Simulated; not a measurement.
## Electronic structure of CaGa2Cl2 in real space

```
Ga Ca Cl
1.0
    -0.02634   -4.66635   -0.00533
     4.75125    0.02634    0.01067
    -2.34872    2.32686    6.04879
Ga Ca Cl
2 1 2
Direct
  0.27733 0.39447 0.79436
  0.50512 0.60858 0.22082
  0.90711 0.98941 0.00093
  0.85962 0.20839 0.39028
  0.46749 0.82028 0.61272
```

Space group P1; built by placing these elements on a known structure type; computed pressure about 3 GPa in this cell.

Level of theory: DFT, PAW plane waves, PBE.

Core electrons are frozen (PAW), and the valence fields are smoothed inside the atomic spheres.

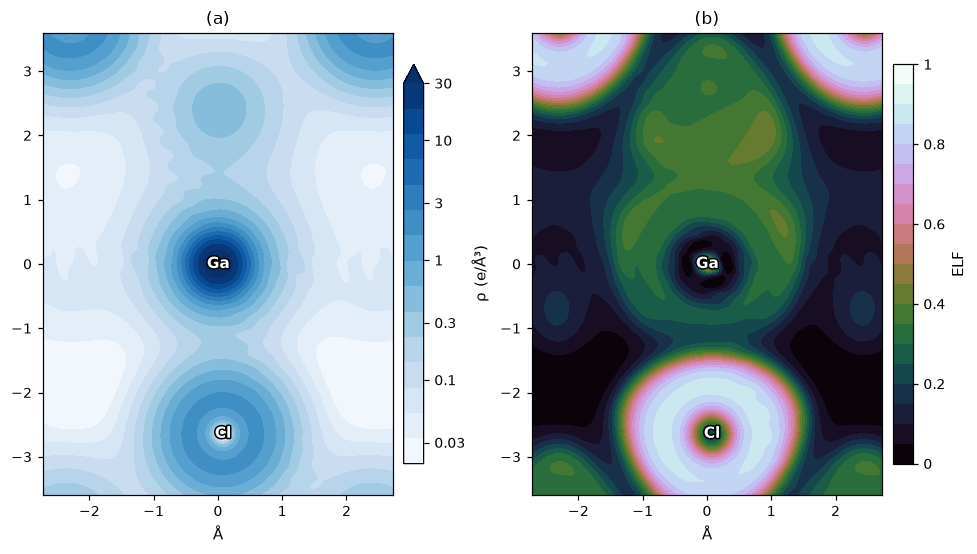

Figure 1. (a) valence charge density (pseudo); (b) ELF on the (101̄) plane of the conventional cell.

Q: Describe what can be read from this map.

A:
- Atoms in the plane: Ga and Cl.
- Atoms just off the plane (Ga, 0.9 Å away) can leave unmarked features too.
- Ga–Cl (2.64 Å): the density is about 0.27 e/Å³ at the midpoint; the ELF peaks at about 0.85 in the valence shell of Cl, 0.7 Å from its nucleus, and drops to about 0.20 between the two atoms: no shared electron pair shows on this line.
- Between the atoms the lowest density in this plane is 0.01 e/Å³.
- The features right at Ga lie inside the PAW spheres, where the map follows smoothed inner orbitals and isn't to be read closely.

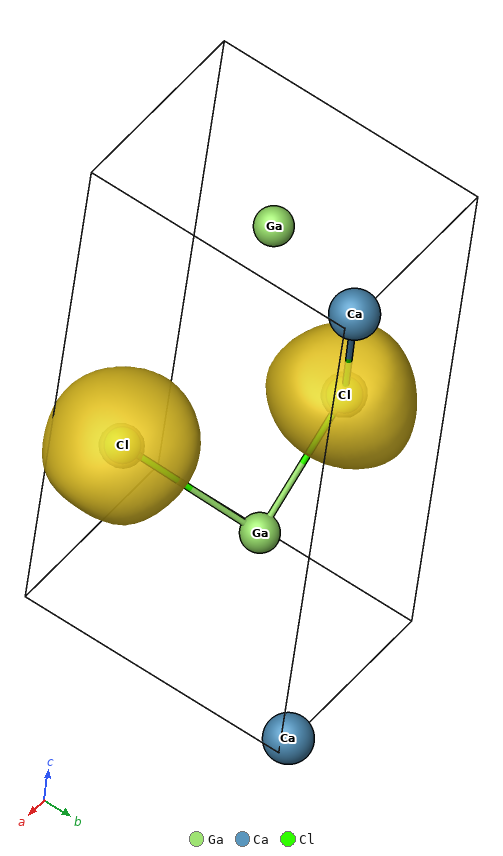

Figure 2. Isosurface of the ELF at 0.65 (yellow), seen at an oblique angle. Core shells and regions of very low density are left out. Sticks mark near contacts.

Q: Where are the electrons localised?

A: At this value the surface marks out two regions wrapped around Cl (the valence shell of each), counted in one cell of 5 atoms. Any copies at cell faces, edges or corners count once. Along the contacts the grid gives the following. Ga–Ga (2.58 Å): the ELF is about 0.35 at the midpoint. Ga–Cl (2.61 Å): the ELF peaks at about 0.85 in the valence shell of Cl, 0.8 Å from its nucleus, and drops to about 0.20 between the two atoms: no shared electron pair shows on this line.

Q: Does the calculation make it a metal, or give it a gap?

A: It is gapless in this calculation (a metal or semimetal).

The run behind this (5 atoms in its input) needed 64 s of wall time on 2 threads of Arm Neoverse V2. Launch command: `dft run input.yaml --threads 2 --pin off --max-ram 3584MiB --backend cpu --events-out ev --progress --plain --runs-dir out`. The host was shared with other jobs. The program was a development build.
